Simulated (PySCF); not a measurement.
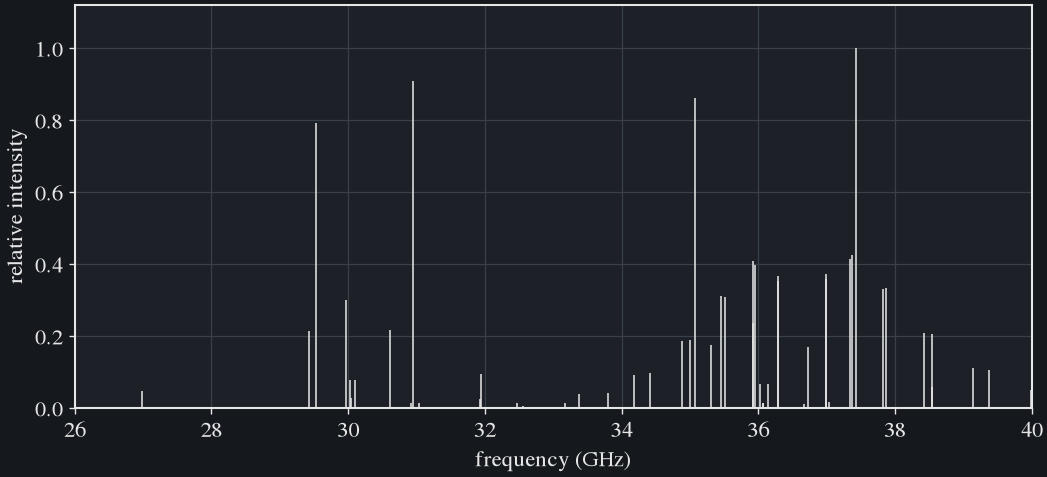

C₂H₇NSi, SMILES C=C[SiH2]N. Simulated rotational absorption lines between 26 and 40 GHz at 2 K: rigid rotor with the equilibrium constants and dipole of one optimised conformer (PBE0-D3(BJ)/def2-SVP, PySCF), commonest isotopes; no centrifugal distortion, hyperfine structure, internal rotation or nuclear-spin weights; lines within 1 MHz of each other are summed.

Q: What are the rotational constants, and what kind of rotor is it?

A: Rotational constants A, B, C = 15.22, 3.122, 2.886 GHz; Ray's κ = −0.96, a near-prolate asymmetric top.

Q: Assign the strongest lines, as J(Ka,Kc).

A:
| GHz | upper | lower | type | relative intensity |
| --- | --- | --- | --- | --- |
| 37.43 | 4(1,3) | 3(0,3) | c | 1.00 |
| 30.94 | 3(1,2) | 2(0,2) | c | 0.91 |
| 35.07 | 4(1,4) | 3(0,3) | b | 0.86 |
| 29.53 | 3(1,3) | 2(0,2) | b | 0.79 |
| 37.36 | 3(2,1) | 3(1,3) | c | 0.43 |
| 37.35 | 3(2,2) | 3(1,3) | b | 0.41 |
| 35.93 | 3(2,2) | 3(1,2) | c | 0.41 |
| 35.95 | 3(2,1) | 3(1,2) | b | 0.40 |

Known limits of this run: coarse grid, loose stop and no frequency check, small forces are noise and the end may be a saddle.

The PBE0-D3(BJ)/def2-SVP geometry optimisation behind this (11 atoms in its input) took 22 s on one thread of Arm Neoverse V1, with a peak memory of 0.39 GiB. The host was shared, so the time is rough.
